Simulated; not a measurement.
# AlP: single-point calculation

- system: AlP (P6₃mc, 4 atoms in the cell)
- method: DFT, PBE, all-electron LAPW, scalar-relativistic, no spin polarisation

It belongs to a series of runs on one base structure; here: wurtzite relaxed under pressure, LAPW. Figures and captions count atoms from 1; the log counts them from 0 in places.

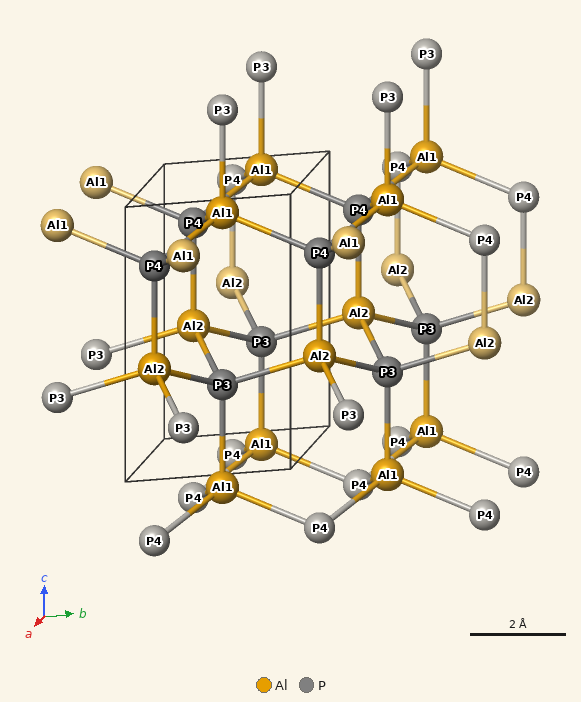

Figure 1. The structure (ball-and-stick view of the cell of the calculation, repeated 2 × 2 × 1, seen slightly off an axis; neighbours outside the cell are drawn fainter; atoms are numbered from 1 in the order of the input). Near neighbours in the crystal (not all of them lie inside the picture): Al has 4 P at 2.25 Å; P has 4 Al at 2.25 Å.

Input file
```yaml
crystal:
  lattice:
    - [3.6607957716, 0.0, 0.0]
    - [-1.8303978858, 3.1703421363, 0.0]
    - [0.0, 0.0, 6.0294854035]
  atoms:
    - { symbol: Al, position: [0.3333333333, 0.6666666667, 0.0011356311] }
    - { symbol: Al, position: [0.6666666667, 0.3333333333, 0.5011356311] }
    - { symbol: P, position: [0.3333333333, 0.6666666667, 0.3748643689] }
    - { symbol: P, position: [0.6666666667, 0.3333333333, 0.8748643689] }
kpoints:
  mp_grid: { grid: [10, 10, 6] }
scf:
  occupations: { method: fermi_dirac, width: 0.1 }
hamiltonian:
  xc: pbe
  pseudopotentials: { kind: all_electron, lapw: { basis_error: 0.0005 } }
output:
  forces: true
  stress: true
  eigenvalues: true
  populations: true
```

Launch command:
```bash
dft run input.yaml --threads 1 --pin off --max-ram 3584MiB --backend cpu --events-out ev --progress --plain --runs-dir out
```

Output
```
Al: projections on atomic orbitals take those of the free atom 1s2 2s2 2p6 3s2 3p1, of charge +0.00 (hamiltonian.pseudopotentials.projection_atoms)
P: projections on atomic orbitals take those of the free atom 1s2 2s2 2p6 3s2 3p3, of charge +0.00 (hamiltonian.pseudopotentials.projection_atoms)
LAPW: plane waves up to 8.519 Å⁻¹, error target 5.0e-4 eV per atom; small_component_spin mean_spin; Al in spheres of 1.149 Å, 11 of its electrons in bands, Dirac shells []; P in spheres of 1.098 Å, 13 of its electrons in bands, Dirac shells [] (how accurate: hamiltonian.pseudopotentials.lapw.basis_error, Limitations)
Engine: dft, aarch64-unknown-linux-gnu
Pseudopotentials: kind: all_electron
Pseudopotential: Al, LAPW, valence charge 11, lapw/all_electron/scalar/gaussian/Al, Koelling and Harmon's equation, gaussian nucleus
Pseudopotential: P, LAPW, valence charge 13, lapw/all_electron/scalar/gaussian/P, Koelling and Harmon's equation, gaussian nucleus
Functional definition: PBE
  parameter kappa = 0.804
  parameter beta = 0.06672455060314922
  exchange = pbe_x(kappa = kappa, mu = beta*pi^2/3)
  correlation = pbe_c(beta = beta)
Crystal: 4 atoms, lattice volume = 69.978 Å³
Basis set: ecut = 276.5285763138294 eV, 701 PW (Γ), exchange–correlation at level 2
Bands: 29, of which v1, the nominal top of the filled ones, is band 24 counted from 1 (23 counted from 0)
Symmetry: 12 space group operations
Space group: P63mc (ITA 186), of the structure as read, at distance tolerance 4.1e-5 Å
k-points: 56 of 600 (time reversal used)
Non-local potential: Al, projectors of the file, none
Non-local potential: P, projectors of the file, none
Initial density: superposition of atomic densities (chi_scale 0.1, normalization cell, long waves kept (reshape's long-wave potential 0.00 eV rms))
Initial wavefunctions: plane waves of lowest kinetic energy (no species holds an atomic orbital)
Functional: x = pbe(κ = 0.804, μ = 0.2195149727645171), c = pbe(β = 0.06672455060314922)
iter 1 solved again at ethr=5.59e-3 eV; its pass at ethr=1.00e-1 eV (dr2=2.68e0 eV) is discarded
SCF iter   1: F=—  HF=-31835.544848 eV  |F-HF|=—  |Δ(HF+E_count)|=         —  Δρ=5.27e-2  dr2=2.69e0  ethr=5.59e-3  ⟨swp⟩=2.0  Hψ=11396  notcnv=0
preconditioner: auto → Resta (q_TF=auto, 2.562 Å⁻¹)  ε∞=4.3  [insulator: Δε(μ)=2.413 eV  Ē_g=9.784 eV  σ=0.100 eV  W_gap=1.00  n_scr=22 (ndim 8)  ℏωp=17.8 eV  f_vac=0.000  D(μ)=0.00/eV (n_scr^D=0)  ε∞_Penn≈4.3]
SCF iter   2: F=—  HF=-31834.928296 eV  |F-HF|=—  |Δ(HF+E_count)|=   6.17e-1  Δρ=2.91e-2  dr2=8.08e-1  ethr=5.59e-3  ⟨swp⟩=2.0  Hψ=4592  notcnv=0
iter 3 solved again at ethr=1.11e-4 eV; its pass at ethr=1.68e-3 eV (dr2=5.32e-2 eV) is discarded
SCF iter   3: F=—  HF=-31834.753343 eV  |F-HF|=—  |Δ(HF+E_count)|=   1.75e-1  Δρ=6.79e-3  dr2=5.25e-2  ethr=1.11e-4  ⟨swp⟩=2.0  Hψ=7905  notcnv=0
SCF iter   4: F=—  HF=-31834.755089 eV  |F-HF|=—  |Δ(HF+E_count)|=         —  Δρ=1.43e-3  dr2=1.77e-3  ethr=1.09e-4  ⟨swp⟩=2.0  Hψ=4334  notcnv=0
the basis was enlarged: its passes take 1.1 MiB over the memory plan, 1 of 1 planned eigensolver slots
SCF iter   5: F=—  HF=-31834.756144 eV  |F-HF|=—  |Δ(HF+E_count)|=   1.06e-3  Δρ=5.32e-4  dr2=2.22e-4  ethr=3.69e-6  ⟨swp⟩=3.0  Hψ=4642  notcnv=0
SCF iter   6: F=—  HF=-31834.756499 eV  |F-HF|=—  |Δ(HF+E_count)|=   3.54e-4  Δρ=9.53e-5  dr2=8.90e-6  ethr=4.62e-7  ⟨swp⟩=3.0  Hψ=4765  notcnv=0
SCF iter   7: F=—  HF=-31834.756508 eV  |F-HF|=—  |Δ(HF+E_count)|=   9.69e-6  Δρ=3.47e-5  dr2=9.87e-7  ethr=1.85e-8  ⟨swp⟩=3.0  Hψ=4765  notcnv=0
SCF iter   8: F=-31834.756511 eV  HF=-31834.756510 eV  |F-HF|=1.13e-7  |Δ(HF+E_count)|=   2.18e-6  Δρ=9.66e-6  dr2=6.44e-8  ethr=2.06e-9  ⟨swp⟩=3.0  Hψ=4757  notcnv=0
SCF 1 converged in 8 iterations: F = -31834.756511 eV  dr2 = 6.44e-8
SCF converged after 8 iterations
Free energy (F): -31834.756511 eV
Harris-Foulkes:  -31834.756510 eV  (|F-HF|=1.13e-7)
Internal energy: -31834.756499 eV  (E = F + TS)
E sigma→0 (E₀):  -31834.756505 eV
Entropy (-TS):   -0.000012 eV (-0.003 meV/atom)
Fermi energy:    9.057386 eV
--- Per-component energies (eV) ---
  E_band       = -2933.655584
  E_kinetic    = 31954.822589
  E_xc         = -2283.696167
  E_electrostatic = -61505.882921  (all electrons and nuclei)
  E_smearing   = -0.000012  (= −TS)
  E_closure    = 0.000000  (closes the sum)
  E_atoms      = -31814.814375  (free atoms, spherical and without spin; not in F)
  Σ components = -31834.756511   (vs F -31834.756511, Δ=0.00e0)
  Basis errors (estimates in eV, not in F): energy 2.3e-4 per atom: plane waves 2.2e-4 (1.3e-4 summed), levels above the bands 2.8e-21, relativity 8.5e-9, radial functions 1.6e-5, core shells 1.3e-13; eigenvalues (radial functions only) 8.1e-7; not estimated: angular momenta, meshes, grids; target (lapw.basis_error) 5.0e-4; muffin-tin radii Al 1.149 Å, P 1.098 Å
--- Forces (eV/Å), atoms counted from 1 ---
  atom   1  Al     0.00000000    -0.00000000    -0.00026022
  atom   2  Al     0.00000000     0.00000000    -0.00026022
  atom   3  P      0.00000000    -0.00000000     0.00023115
  atom   4  P     -0.00000000     0.00000000     0.00023115
  max |Σ_I F_I| component: 5.82e-5 eV/Å
--- Stress (GPa, compression-positive) ---
       20.835216       0.000000       0.000000
        0.000000      20.835216       0.000000
        0.000000       0.000000      20.843568
  P = ⅓ Tr σ = 20.8380 GPa (208.380 kbar)
--- Band table (eV; the first three rows and the last of 56) ---
  k-point 0: bands = ["-158.5573", "-158.5573", "-109.0153", "-109.0153", "-109.0108", "-109.0108", "-109.0108", "-109.0108", "-94.0711", "-94.0710", "-55.5310", "-55.5302", "-55.5292", "-55.5292", "-55.5290", "-55.5290", "-4.4130", "-2.3420", "1.7493", "7.1292", "7.1292", "8.0002", "8.1890", "8.1890", "11.1225", "12.5590", "12.5590", "12.5985", "13.3095"]
  k-point 1: bands = ["-158.5573", "-158.5573", "-109.0153", "-109.0153", "-109.0108", "-109.0108", "-109.0108", "-109.0108", "-94.0710", "-94.0710", "-55.5310", "-55.5302", "-55.5292", "-55.5292", "-55.5291", "-55.5291", "-4.3223", "-2.5831", "2.1602", "7.1882", "7.1882", "7.3417", "8.1027", "8.1027", "11.2230", "12.5864", "12.5864", "12.9858", "13.3472"]
  k-point 2: bands = ["-158.5573", "-158.5573", "-109.0153", "-109.0153", "-109.0108", "-109.0108", "-109.0108", "-109.0108", "-94.0710", "-94.0710", "-55.5308", "-55.5304", "-55.5292", "-55.5292", "-55.5291", "-55.5291", "-4.0555", "-3.1008", "3.1795", "5.9837", "7.3564", "7.3564", "7.8806", "7.8806", "11.5169", "12.5317", "12.7290", "12.7290", "13.5123"]
  k-point 55: bands = ["-158.5573", "-158.5573", "-109.0153", "-109.0153", "-109.0108", "-109.0108", "-109.0108", "-109.0108", "-94.0710", "-94.0710", "-55.5306", "-55.5306", "-55.5296", "-55.5296", "-55.5295", "-55.5295", "-1.7080", "-1.7080", "2.3619", "2.3619", "4.1732", "4.1732", "6.7106", "6.7106", "11.3896", "11.3896", "12.9519", "12.9519", "15.2481"]
--- Löwdin populations: 4 sites ---
  site symbol       q [e]
     0     Al     12.6024
     1     Al     12.6024
     2      P     15.3323
     3      P     15.3323
  spilling = 0.002333 (of n_electrons = 56.000000)
```

Results in brief

| quantity | value |
| --- | --- |
| outcome | converged |
| space group (tolerance 0.01 Å) | P6₃mc (186) |
| electrons in bands (core shells apart) | 48 |
| free energy | −31834.7565 eV |
| Fermi energy | 9.057 eV |
| pressure | 20.84 GPa |
| largest force (length of the vector) | under 0.001 eV/Å |
| hardware | 1 thread of Arm Neoverse V2, 112 GiB of memory available, shared host |
| wall time | 54 s |
| peak memory | 0.41 GiB |

Remarks

The cell is under a pressure of 21 GPa at this level, so it is not at its equilibrium volume.
